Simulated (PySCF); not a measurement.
Core-level calculation of C3H8O2Si

The run: core-level calculation of C3H8O2Si, SMILES C=C(C)[SiH](O)O. Method and program: delta-SCF UKS SCAN, pcX-2 on the ionised atom, pcseg-1 elsewhere, non-relativistic (PySCF 2.14.0).

It belongs to a series of runs on one base structure; here: no relativity. Figures and captions count atoms from 1; the log counts them from 0 in places.

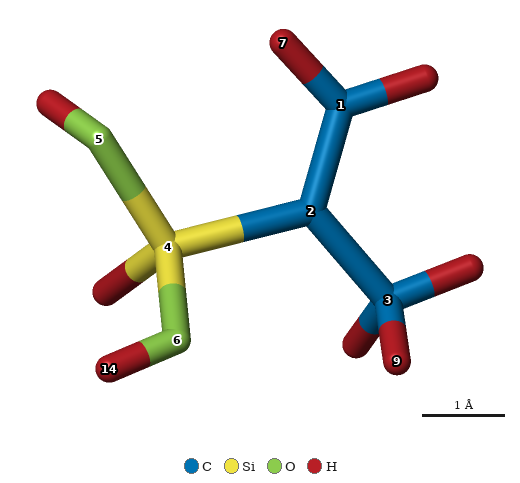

Figure 1. The input geometry (stick view, seen at a tilt; atoms are numbered from 1 in the order of the input). Bond lengths as drawn: C–C 1.34 to 1.50 Å, C–H 1.09 to 1.10 Å, C–Si 1.86 Å, H–O 0.96 Å, H–Si 1.50 Å and O–Si 1.66 to 1.67 Å.

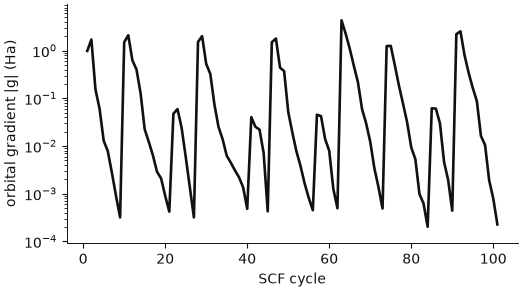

Figure 2. Convergence of the self-consistent field: orbital gradient |g| against the SCF cycle. All cycles printed in the log are drawn one after another.

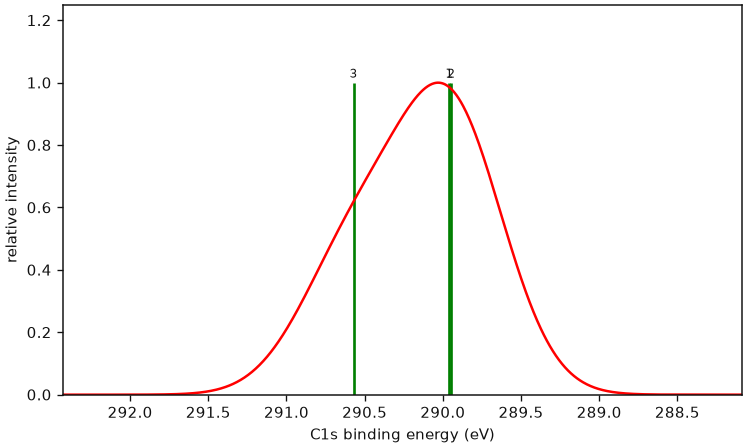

Figure 3. C1s binding energies by ΔSCF of the atoms computed, labelled by atom number, with a Gaussian envelope of 0.8 eV full width. They run from 289.95 eV (atom 2) to 290.57 eV (atom 3).

The input that produced these results follows, with the program's output.

### Input
```
{"job": {"kind": "xps", "x2c": false}, "charge": 0, "multiplicity": 1}
C     -0.639462     1.501400    -0.728830
C     -0.577074     0.274406    -0.192573
C     -1.749858    -0.660114    -0.142086
Si     1.056443    -0.290385     0.499744
O      2.254388     0.835889     0.235432
O      1.426197    -1.690781    -0.308299
H      0.242598     2.148179    -0.768188
H     -1.567272     1.898061    -1.160448
H     -1.530251    -1.583997    -0.702038
H     -2.658286    -0.202863    -0.564121
H     -1.971172    -0.969953     0.893433
H      0.978146    -0.540429     1.976921
H      2.487446     1.395904     0.980006
H      2.245945    -2.129375    -0.063367
```

The first line tells a small driver script what to run in PySCF; the rest is the geometry in Å.

Launched with:
```bash
OMP_NUM_THREADS=1 python <driver script> task.json out
```

### What the program printed
```
ground state, core basis on atom 0 (C), 159 functions
  cycle   1  E = -558.78080327  |g| = 9.87e-01
  cycle   2  E = -558.38947996  |g| = 1.71e+00
  cycle   3  E = -558.97195048  |g| = 1.52e-01
  cycle   4  E = -558.97680951  |g| = 6.03e-02
  cycle   5  E = -558.97776197  |g| = 1.29e-02
  cycle   6  E = -558.97778869  |g| = 7.80e-03
  cycle   7  E = -558.97780206  |g| = 2.75e-03
  cycle   8  E = -558.97780559  |g| = 9.03e-04
  cycle   9  E = -558.97780541  |g| = 3.18e-04
  E(ground) = -559.02318678 Eh
hole in C 1s of atom 0
  cycle   1  E = -547.73968930  |g| = 1.50e+00
[... 81 cycles left out ...]
  cycle   2  E = -536.34018256  |g| = 2.54e+00
  cycle   3  E = -538.90185653  |g| = 7.98e-01
  cycle   4  E = -539.17107037  |g| = 3.41e-01
  cycle   5  E = -539.21688606  |g| = 1.65e-01
  cycle   6  E = -539.22502399  |g| = 8.71e-02
  cycle   7  E = -539.22897688  |g| = 1.62e-02
  cycle   8  E = -539.22907625  |g| = 1.05e-02
  cycle   9  E = -539.22912886  |g| = 1.91e-03
  cycle  10  E = -539.22912966  |g| = 7.93e-04
  cycle  11  E = -539.22912974  |g| = 2.27e-04
  E(ion) = -539.27272881 Eh   <S^2> = 0.7614   hole on atom = 1.000   binding energy = 538.173 eV
```

### Summary

```tsv
quantity	value
outcome	converged
hardware	1 CPU thread, shared host
wall time	42 s
peak memory	0.64 GiB
```

Hardware: one thread of Arm Neoverse V1. The machine was shared with other jobs.
